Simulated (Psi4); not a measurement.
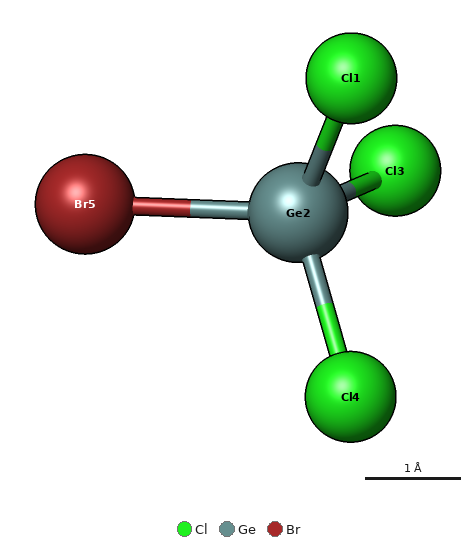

Fig. 1: The input geometry (ball-and-stick view, seen at a tilt; atoms are numbered from 1 in the order of the input). Sticks mark near contacts. Bond lengths as drawn: Br–Ge 2.27 Å and Cl–Ge 2.12 Å.

**Geometry relaxation of GeBrCl3 (part 1 of 2)**

The run: geometry relaxation of GeBrCl3, SMILES [Cl][Ge]([Cl])([Cl])[Br]. Method and program: PBE0/def2-TZVP, RKS, dispersion D4 (Psi4 1.11).

The geometry comes from this level: own PBE0/def2-TZVP.

### Input (brcl3ge.py)
```python
import psi4

psi4.set_memory('3300 MB')
psi4.set_num_threads(2)
psi4.set_output_file('run.log', False)

molecule = psi4.geometry("""
0 1
Cl    -0.925630    -0.277110     1.858320
Ge     0.024630    -0.034390    -0.020130
Cl     1.822930    -1.154780    -0.033900
Cl    -1.255430    -0.762960    -1.543420
Br     0.479350     2.160230    -0.378890
symmetry c1
""")

psi4.set_options({
    'basis': 'def2-TZVP',
    'scf_type': 'df',
    'geom_maxiter': 50,
    'max_force_g_convergence': 0.0002,
})

result, w = psi4.optimize('pbe0-d4', return_wfn=True)
print(f'total energy {result:.8f} hartree = {result * 27.211386:.5f} eV')
print(molecule.to_string(dtype='xyz', units='Angstrom'))
```

Run as:
```bash
python brcl3ge.py
```

### The program's output
```
:04:37:33,77 WARNING  [psi4.optking:38] Some dependencies such as QCElemental have not yet finished migration to pydantic v2. If issues are encountered please downgrade pydantic or upgrade QCElemental as appropriate
    			-----------------------------------------

    			 OPTKING 3.0: for geometry optimizations

    			        with contributions from

    			-----------------------------------------

		 -- Optimization Parameters --
	GEOM_MAXITER                   =              50
	ALG_GEOM_MAXITER               =              50
	PRINT                          =               1
	OPT_TYPE                       =             MIN
	STEP_TYPE                      =             RFO
	PROGRAM                        =            PSI4
	STEEPEST_DESCENT_TYPE          =         OVERLAP
	CONJUGATE_GRADIENT_TYPE        =        FLETCHER
	OPT_COORDINATES                =        INTERNAL
	RFO_FOLLOW_ROOT                =           False
	RFO_ROOT                       =               0
	ACCEPT_SYMMETRY_BREAKING       =           False
	DYNAMIC_LVL                    =               0
	DYNAMIC_LVL_MAX                =               0
	IRC_STEP_SIZE                  =             0.2
	IRC_DIRECTION                  =         FORWARD
	IRC_POINTS                     =              20
	IRC_MODE                       =          NORMAL
	IRC_CONVERGENCE                =            -0.7
	INTRAFRAG_STEP_LIMIT           =             0.5
	INTRAFRAG_STEP_LIMIT_MIN       =           0.001
	INTRAFRAG_STEP_LIMIT_MAX       =             1.0
	INTERFRAG_STEP_LIMIT           =             0.5
	INTERFRAG_STEP_LIMIT_MIN       =           0.001
	INTERFRAG_STEP_LIMIT_MAX       =             1.0
	ENSURE_BT_CONVERGENCE          =           False
	SIMPLE_STEP_SCALING            =           False
	CONSECUTIVE_BACKSTEPS          =               0
	RFO_NORMALIZATION_MAX          =             100
	RSRFO_ALPHA_MAX                =     100000000.0
	PRINT_TRAJECTORY_XYZ_FILE      =           False
	WRITE_TRAJECTORY               =           False
	FROZEN_DISTANCE                =
	FROZEN_BEND                    =
gradient() will perform analytic gradient computation.

   => Loading Basis Set <=

    Name: DEF2-TZVP
    Role: ORBITAL
    Keyword: BASIS

   => PBE0-D4(BJ,EEQ)ATM: Empirical Dispersion <=

        a1 =       0.400856
        a2 =       5.029288
       alp =      16.000000
        s6 =       1.000000
        s8 =       1.200655
        s9 =       1.000000
        ga =       3.000000
        gc =       2.000000
        wf =       6.000000

         ---------------------------------------------------------
                                   SCF
                              RKS Reference
                        2 Threads,   3147 MiB Core
         ---------------------------------------------------------

  ==> Geometry <==

    Molecular point group: c1
    Full point group: C1

    Geometry (in Angstrom), charge = 0, multiplicity = 1:

       Center              X                  Y                   Z               Mass
    ------------   -----------------  -----------------  -----------------  -----------------
         CL          -1.030876175692    -0.630900937010     1.941980458345    34.968852682000
         GE          -0.080616175692    -0.388180937010     0.063530458345    73.921177761000
         CL           1.717683824308    -1.508570937010     0.049760458345    34.968852682000
         CL          -1.360676175692    -1.116750937010    -1.459759541655    34.968852682000
         BR           0.374103824308     1.806439062990    -0.295229541655    78.918337600000

  Running in c1 symmetry.

  Rotational constants: A =      0.04048  B =      0.02686  C =      0.02685 [cm^-1]
  Rotational constants: A =   1213.43901  B =    805.15724  C =    804.85587 [MHz]
  Nuclear repulsion = 1064.476926459089100

  Charge       = 0
  Multiplicity = 1
  Electrons    = 118
  Nalpha       = 59
  Nbeta        = 59

  ==> Algorithm <==

  SCF Algorithm Type is DF.
  DIIS enabled.
  MOM disabled.
  Fractional occupation disabled.
  Guess Type is SAD.
  Energy threshold   = 1.00e-08
  Density threshold  = 1.00e-08
  Integral threshold = 1.00e-12

  ==> Primary Basis <==

  Basis Set: DEF2-TZVP
    Blend: DEF2-TZVP
    Number of shells: 71
    Number of basis functions: 207
    Number of Cartesian functions: 236
    Spherical Harmonics?: true
    Max angular momentum: 3

  ==> DFT Potential <==

   => LibXC <=

    Version 7.1.2

   => Composite Functional: PBE0-D4BJEEQATM <=

    PBE0-d4bjeeqatm Hyb-GGA Exchange-Correlation Functional

    Deriv               =              1
    GGA                 =           TRUE
    Meta                =          FALSE

    Exchange Hybrid     =           TRUE
    MP2 Hybrid          =          FALSE

   => Exchange Functionals <=

    0.7500   Perdew, Burke & Ernzerhof

   => Exact (HF) Exchange <=

    0.2500               HF

   => Correlation Functionals <=

    1.0000   Perdew, Burke & Ernzerhof

   => LibXC Density Thresholds  <==

    XC_HYB_GGA_XC_PBEH:  1.00E-15

   => Molecular Quadrature <=

    Radial Scheme          =       TREUTLER
    Pruning Scheme         =           NONE
    Nuclear Scheme         =       TREUTLER

    Blocking Scheme        =         OCTREE
    BS radius alpha        =              1
    Pruning alpha          =              1
    Radial Points          =             75
    Spherical Points       =            302
    Total Points           =         103895
    Total Blocks           =            874
    Max Points             =            256
    Max Functions          =            180
    Weights Tolerance      =       1.00E-15

   => Loading Basis Set <=

    Name: (DEF2-TZVP AUX)
    Role: JKFIT
    Keyword: DF_BASIS_SCF
 [ 0.00000569 -0.00000548 -0.00007783]
 [ 0.00004202  0.00014159  0.00000675]
 [-0.00013910 -0.00000105 -0.00020220]
 [ 0.00000828  0.00000604 -0.00002419]]
	   0.238789   0.000000   0.000000   0.000000   0.000000   0.000000   0.000000
	   0.000000   0.000000   0.000000   0.000000   0.000000   0.000000   0.000000
	   0.000000   0.000000   0.000000   0.000000   0.000000   0.000000   0.000000
	   0.000000
	   0.000000   0.238977   0.000000   0.000000   0.000000   0.000000   0.000000
	   0.000000   0.000000   0.000000   0.000000   0.000000   0.000000   0.000000
	   0.000000   0.000000   0.000000   0.000000   0.000000   0.000000   0.000000
	   0.000000
	   0.000000   0.000000   0.238905   0.000000   0.000000   0.000000   0.000000
	   0.000000   0.000000   0.000000   0.000000   0.000000   0.000000   0.000000
	   0.000000   0.000000   0.000000   0.000000   0.000000   0.000000   0.000000
	   0.000000
	   0.000000   0.000000   0.000000   0.158221   0.000000   0.000000   0.000000
	   0.000000   0.000000   0.000000   0.000000   0.000000   0.000000   0.000000
	   0.000000   0.000000   0.000000   0.000000   0.000000   0.000000   0.000000
	   0.000000
	   0.000000   0.000000   0.000000   0.000000   0.250000   0.000000   0.000000
	   0.000000   0.000000   0.000000   0.000000   0.000000   0.000000   0.000000
	   0.000000   0.000000   0.000000   0.000000   0.000000   0.000000   0.000000
	   0.000000
	   0.000000   0.000000   0.000000   0.000000   0.000000   0.250000   0.000000
	   0.000000   0.000000   0.000000   0.000000   0.000000   0.000000   0.000000
	   0.000000   0.000000   0.000000   0.000000   0.000000   0.000000   0.000000
	   0.000000
	   0.000000   0.000000   0.000000   0.000000   0.000000   0.000000   0.250000
	   0.000000   0.000000   0.000000   0.000000   0.000000   0.000000   0.000000
	   0.000000   0.000000   0.000000   0.000000   0.000000   0.000000   0.000000
	   0.000000
	   0.000000   0.000000   0.000000   0.000000   0.000000   0.000000   0.000000
	   0.250000   0.000000   0.000000   0.000000   0.000000   0.000000   0.000000
	   0.000000   0.000000   0.000000   0.000000   0.000000   0.000000   0.000000
	   0.000000
	   0.000000   0.000000   0.000000   0.000000   0.000000   0.000000   0.000000
	   0.000000   0.250000   0.000000   0.000000   0.000000   0.000000   0.000000
	   0.000000   0.000000   0.000000   0.000000   0.000000   0.000000   0.000000
	   0.000000
	   0.000000   0.000000   0.000000   0.000000   0.000000   0.000000   0.000000
	   0.000000   0.000000   0.250000   0.000000   0.000000   0.000000   0.000000
	   0.000000   0.000000   0.000000   0.000000   0.000000   0.000000   0.000000
	   0.000000
	   0.000000   0.000000   0.000000   0.000000   0.000000   0.000000   0.000000
	   0.000000   0.000000   0.000000   0.040431   0.000000   0.000000   0.000000
	   0.000000   0.000000   0.000000   0.000000   0.000000   0.000000   0.000000
	   0.000000
	   0.000000   0.000000   0.000000   0.000000   0.000000   0.000000   0.000000
	   0.000000   0.000000   0.000000   0.000000   0.036921   0.000000   0.000000
	   0.000000   0.000000   0.000000   0.000000   0.000000   0.000000   0.000000
	   0.000000
	   0.000000   0.000000   0.000000   0.000000   0.000000   0.000000   0.000000
	   0.000000   0.000000   0.000000   0.000000   0.000000   0.036756   0.000000
	   0.000000   0.000000   0.000000   0.000000   0.000000   0.000000   0.000000
	   0.000000
	   0.000000   0.000000   0.000000   0.000000   0.000000   0.000000   0.000000
	   0.000000   0.000000   0.000000   0.000000   0.000000   0.000000   0.040497
	   0.000000   0.000000   0.000000   0.000000   0.000000   0.000000   0.000000
	   0.000000
	   0.000000   0.000000   0.000000   0.000000   0.000000   0.000000   0.000000
	   0.000000   0.000000   0.000000   0.000000   0.000000   0.000000   0.000000
	   0.036962   0.000000   0.000000   0.000000   0.000000   0.000000   0.000000
	   0.000000
	   0.000000   0.000000   0.000000   0.000000   0.000000   0.000000   0.000000
	   0.000000   0.000000   0.000000   0.000000   0.000000   0.000000   0.000000
	   0.000000   0.036959   0.000000   0.000000   0.000000   0.000000   0.000000
	   0.000000
	   0.000000   0.000000   0.000000   0.000000   0.000000   0.000000   0.000000
	   0.000000   0.000000   0.000000   0.000000   0.000000   0.000000   0.000000
	   0.000000   0.000000   0.040391   0.000000   0.000000   0.000000   0.000000
	   0.000000
	   0.000000   0.000000   0.000000   0.000000   0.000000   0.000000   0.000000
	   0.000000   0.000000   0.000000   0.000000   0.000000   0.000000   0.000000
	   0.000000   0.000000   0.000000   0.036827   0.000000   0.000000   0.000000
	   0.000000
	   0.000000   0.000000   0.000000   0.000000   0.000000   0.000000   0.000000
	   0.000000   0.000000   0.000000   0.000000   0.000000   0.000000   0.000000
	   0.000000   0.000000   0.000000   0.000000   0.036989   0.000000   0.000000
	   0.000000
	   0.000000   0.000000   0.000000   0.000000   0.000000   0.000000   0.000000
	   0.000000   0.000000   0.000000   0.000000   0.000000   0.000000   0.000000
	   0.000000   0.000000   0.000000   0.000000   0.000000   0.035767   0.000000
	   0.000000
	   0.000000   0.000000   0.000000   0.000000   0.000000   0.000000   0.000000
	   0.000000   0.000000   0.000000   0.000000   0.000000   0.000000   0.000000
	   0.000000   0.000000   0.000000   0.000000   0.000000   0.000000   0.035729
	   0.000000
	   0.000000   0.000000   0.000000   0.000000   0.000000   0.000000   0.000000
	   0.000000   0.000000   0.000000   0.000000   0.000000   0.000000   0.000000
	   0.000000   0.000000   0.000000   0.000000   0.000000   0.000000   0.000000
	   0.035867

	         Geometry (au)                                       Gradient (au)
  -1.9480736413  -1.1922299832   3.6698112073		   0.0000685303  -0.0000865098   0.0000055188
  -0.1523424933  -0.7335556581   0.1200551669		   0.0000056936  -0.0000054797  -0.0000778260
   3.2459519981  -2.8507859118   0.0940336382		   0.0000420198   0.0001415949   0.0000067456
  -2.5713053175  -2.1103534213  -2.7585457428		  -0.0001391028  -0.0000010475  -0.0002021983
   0.7069537704   3.4136750914  -0.5579029779		   0.0000082789   0.0000060413  -0.0000241930
```

Run time: the Psi4 run behind this (5 atoms in its input) took 11 s (wall time) on 2 threads of Intel Xeon 6975P-C (Granite Rapids). The host was shared with other jobs.
